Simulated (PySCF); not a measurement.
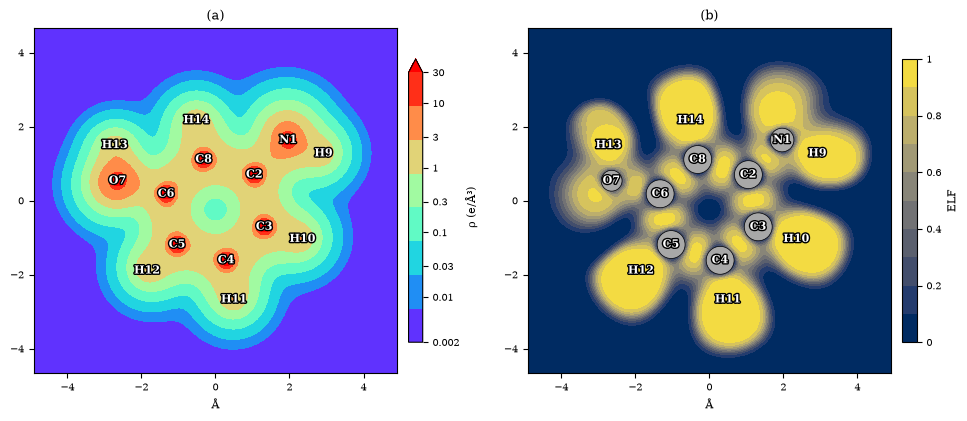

Figure. C₆H₆NO (SMILES [NH]c1cccc(O)c1) (doublet). (a) total electron density; (b) electron localisation function on the molecular plane. Grey discs cover the atomic cores in the ELF map.

Geometry: GFN2-xTB.

The calculation used UKS B3LYP, pcH-1 on C H N O, non-relativistic, mean-field spin-orbit, GIAO in PySCF.

```xyz
14

N    -1.6086   -1.3251    1.4812
C    -0.8878   -0.5584    0.7084
C    -1.3336    0.6730    0.1217
C    -0.4985    1.4077   -0.6785
C     0.7990    0.9790   -0.9394
C     1.2682   -0.2202   -0.3809
O     2.5433   -0.5845   -0.6716
C     0.4488   -0.9741    0.4236
H    -2.5486   -0.9677    1.6411
H    -2.3417    1.0054    0.3256
H    -0.8426    2.3334   -1.1165
H     1.4626    1.5508   -1.5676
H     2.7547   -1.4188   -0.2349
H     0.7841   -1.9008    0.8657
```

### What do the fields say about this system?

- Atoms in the plane: N, C, O and H.
- C–N (1.31 Å): ρ at the midpoint is about 2.6 e/Å³; the ELF peaks at about 0.90 between the atoms (localised, covalent bonding).
- C–O (1.36 Å): ρ at the midpoint is about 2.3 e/Å³, with its minimum of 2 e/Å³ about 0.5 Å from C; the ELF peaks at about 0.90 between the atoms, as expected for a polar covalent bond.
- C–C (1.37 Å): ρ at the midpoint is about 2.2 e/Å³; the ELF peaks at about 0.95 between the atoms (a covalent bond).
- O–H (0.97 Å): the density is about 3.7 e/Å³ at the midpoint; the ELF climbs to about 1 towards the hydrogen, as it does in any bond to H: a covalent bond by its length.
- C–C (1.43 Å): ρ at the midpoint is about 2 e/Å³; the ELF peaks at about 0.95 between the atoms, as expected for a covalent bond.
- The ELF also peaks beside O7 and N1, away from the bonds: non-bonding electrons, paired or unpaired.

The PySCF run behind this (14 atoms in its input) took 59 s on one thread of Arm Neoverse V1, with a peak memory of 0.96 GiB. The host was shared, so the time is rough.
